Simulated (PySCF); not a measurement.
**SiH₂Cl₂: NMR shielding calculation**

System: SiH₂Cl₂ (dichlorosilane), SMILES Cl[SiH2]Cl.
Method: GIAO PBE0/pcSseg-1 NMR shielding, non-relativistic, gas phase (PySCF 2.14.0).

The geometry comes from this level: GFN2-xTB. Figures and captions count atoms from 1; the log counts them from 0 in places.

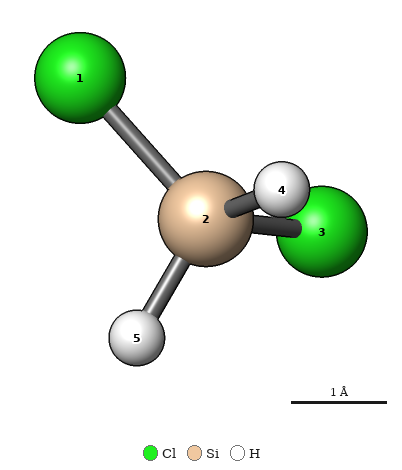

The structure (ball-and-stick view, seen at a tilt; atoms are numbered from 1 in the order of the input). Bond lengths as drawn: Cl–Si 2.01 Å and H–Si 1.45 Å.

The input
```
{"job": {"kind": "nmr", "xc": "PBE0", "basis": "pcSseg-1"}, "charge": 0, "multiplicity": 1}
Cl    -1.618595     1.052375    -0.047595
Si    -0.001230    -0.139018     0.003698
Cl     1.664937     0.982306    -0.060798
H     -0.012116    -0.886822     1.251711
H     -0.024375    -1.005989    -1.164202
```

The first line tells a small driver script what to run in PySCF; the rest is the geometry in Å.

Machine: 1 CPU thread, shared host.

Run as:
```bash
OMP_NUM_THREADS=1 python <driver script> task.json out
```

The program's output
```
coarse grid: 6112 points
cycle   1  E = -1210.6705295543  dE =  2.290e-01  |g| = 2.953e-01  |ddm| = 2.048e+00
cycle   2  E = -1210.6648706572  dE =  5.659e-03  |g| = 3.426e-01  |ddm| = 7.338e-01
cycle   3  E = -1210.6947596628  dE = -2.989e-02  |g| = 1.624e-02  |ddm| = 3.859e-01
cycle   4  E = -1210.6948073598  dE = -4.770e-05  |g| = 5.752e-03  |ddm| = 1.819e-02
cycle   5  E = -1210.6948154335  dE = -8.074e-06  |g| = 1.213e-03  |ddm| = 6.864e-03
final grid: 46168 points
cycle   6  E = -1210.7089137118  dE = -1.413e-05  |g| = 3.255e-03  |ddm| = 7.866e-03
cycle   7  E = -1210.7089137782  dE = -6.640e-08  |g| = 2.174e-03  |ddm| = 3.939e-03
cycle   8  E = -1210.7089145713  dE = -7.931e-07  |g| = 4.983e-04  |ddm| = 2.596e-03
cycle   9  E = -1210.7089146390  dE = -6.774e-08  |g| = 4.326e-05  |ddm| = 5.635e-04
cycle  10  E = -1210.7089146394  dE = -4.311e-10  |g| = 8.630e-06  |ddm| = 5.397e-05
```

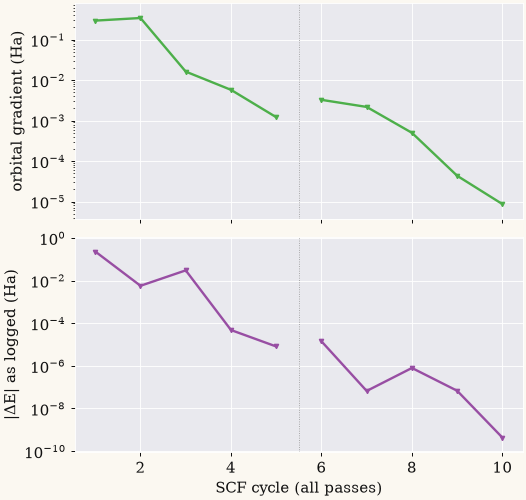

Convergence of the self-consistent field: orbital gradient and size of the energy change against the SCF cycle. The dotted line marks the change from a coarse to the final integration grid. The first 5 cycles use a coarse grid, the final grid takes over at cycle 6, and the field converges after 10 cycles in all.

```
converged SCF energy = -1210.7089146394

GIAO shielding tensors (ppm)
atom      isotropic    diamagn.    paramagn.     s11        s22        s33       span
  0 Cl     918.518    1147.981    -229.462    783.566    938.232   1033.756    250.191
  1 Si     353.699     876.413    -522.714    309.810    370.542    380.744     70.934
  2 Cl     918.530    1147.978    -229.449    783.592    938.218   1033.778    250.186
  3 H       25.987      27.634      -1.647     21.403     24.573     31.985     10.581
  4 H       25.990      27.636      -1.646     21.404     24.577     31.987     10.583
```

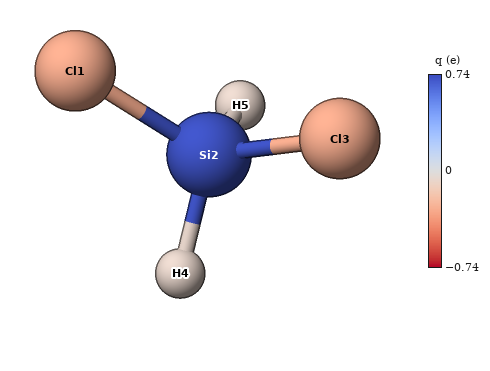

Mulliken charges, as the colour of each atom (ball-and-stick view, seen at a tilt; atoms are numbered from 1 in the order of the input; Mulliken charges depend strongly on the basis). By element: Cl −0.29, Si +0.71 and H −0.06 e.

Key numbers

```csv
quantity,value
outcome,converged
total energy,−1210.708915 hartree
HOMO,−9.20 eV
LUMO,0.18 eV
dipole moment,1.43 D
"isotropic shielding, Cl",918.5 ppm
"isotropic shielding, Si",353.7 ppm
"isotropic shielding, H",26.0 ppm
wall time,3.4 s
peak memory,0.34 GiB
```

Hardware used: one thread of Arm Neoverse V1. The machine was shared with other jobs.
